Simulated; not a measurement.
**C$_{3}$H$_{9}$O$_{3}$Sm (Sm(OMe)3) (sextet): density, localisation and related maps**

| atom | x (Å) | y (Å) | z (Å) |
| --- | --- | --- | --- |
| Sm | 0.0031 | -0.0081 | -0.0214 |
| O | 2.0215 | 0.2859 | 0.5595 |
| C | 3.3369 | 0.4752 | 0.9467 |
| H | 3.9491 | 0.9701 | 0.1507 |
| H | 3.8532 | -0.4884 | 1.1882 |
| H | 3.4259 | 1.1181 | 1.8589 |
| O | -0.9518 | 1.4035 | -1.2845 |
| C | -1.5819 | 2.3275 | -2.1000 |
| H | -1.3264 | 2.1883 | -3.1811 |
| H | -1.3057 | 3.3818 | -1.8436 |
| H | -2.6976 | 2.2678 | -2.0292 |
| O | -1.0656 | -1.6975 | 0.6863 |
| C | -1.7558 | -2.8005 | 1.1582 |
| H | -1.0798 | -3.5538 | 1.6369 |
| H | -2.3041 | -3.3411 | 0.3457 |
| H | -2.5210 | -2.5289 | 1.9289 |

Geometry: PBE-D4/def2-SVP.

Level of theory: UKS PBE0-D4/def2-TZVP.

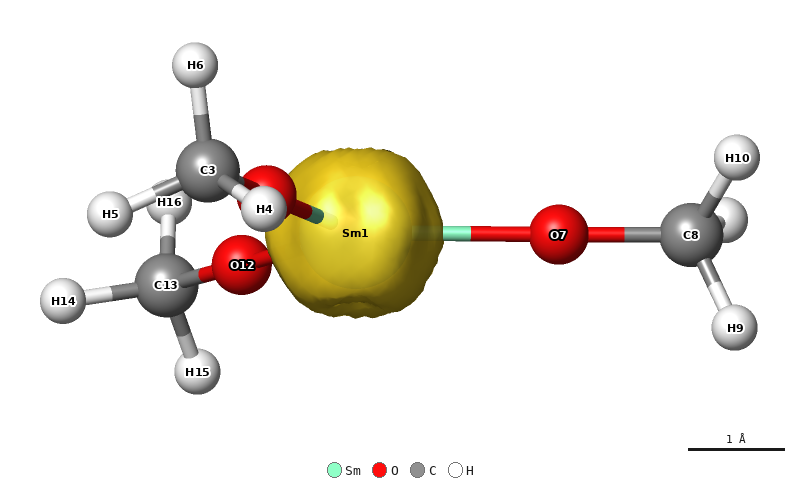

Figure 1. Isosurface of the spin density (α minus β) at +0.15 e/Å³ (yellow), seen from one side.

Q: Describe the spin distribution.

A: The unpaired spin (5 electrons) lies mostly on Sm1 (about 5.1), in electrons by Hirshfeld's partition.

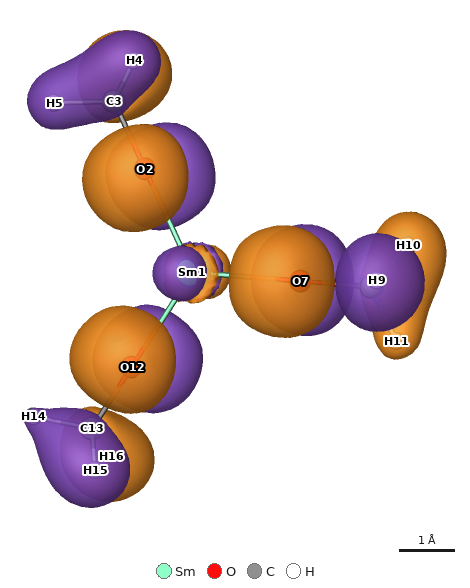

Figure 2. The HOMO (α) at ±0.06 Å⁻³ᐟ² (orange and purple are the two phases), seen at a tilt.

Q: What is the character of this orbital?

A: Its weight (Hirshfeld) is mainly on O7 (about 20 %), O2 (about 20 %), O12 (about 20 %) and Sm1 (about 10 %). Its energy is −7.16 eV.

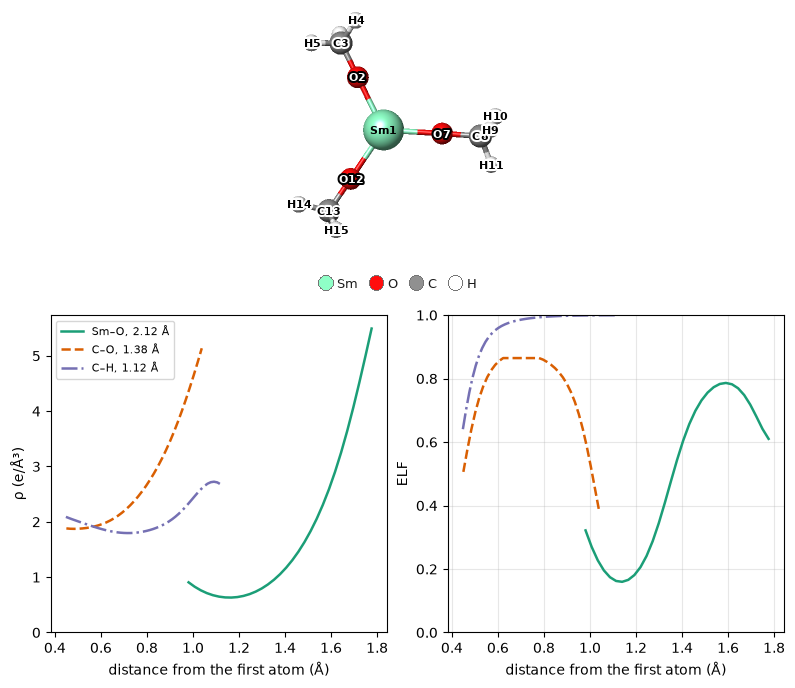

Figure 3. Electron density and ELF along straight lines between neighbouring atoms. The curves leave out the atomic cores. The structure is drawn too.

Q: What can be read from the curves?

A: Sm–O (2.12 Å): the density is about 0.71 e/Å³ at the midpoint, with its minimum of 0.63 e/Å³ about 1.2 Å from Sm; the ELF is about 0.20 at the midpoint.
C–O (1.38 Å): the density is about 2.2 e/Å³ at the midpoint, with its minimum of 1.9 e/Å³ about 0.5 Å from C; the ELF peaks at about 0.85 between the atoms; a shared but strongly polarised pair.
C–H (1.12 Å): ρ is about 1.9 e/Å³ halfway; the ELF climbs to about 1 towards the hydrogen, as it does in any bond to H: a covalent bond by its length.

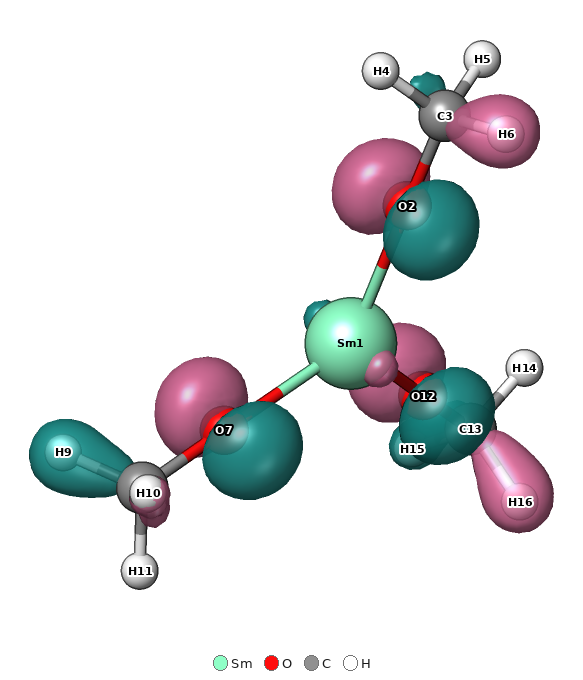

Figure 4. The HOMO (β) at ±0.15 Å⁻³ᐟ² (teal and pink are the two phases), seen at an oblique angle.

Q: What is the character of this orbital?

A: Its weight (Hirshfeld) is mainly on O7 (about 20 %), O2 (about 20 %), O12 (about 20 %) and Sm1 (about 5 %). Its energy is −7.18 eV.

The PBE0-D4/def2-TZVP single point behind this (16 atoms in its input) needed 2.5 min (wall time) on 4 threads of Intel Xeon at 2.5 GHz. Launch command: `dft run in.yaml --threads 4 --pin off --events-out ev --progress --plain --max-ram 6963MiB`. The host was shared, and the program was a development build.
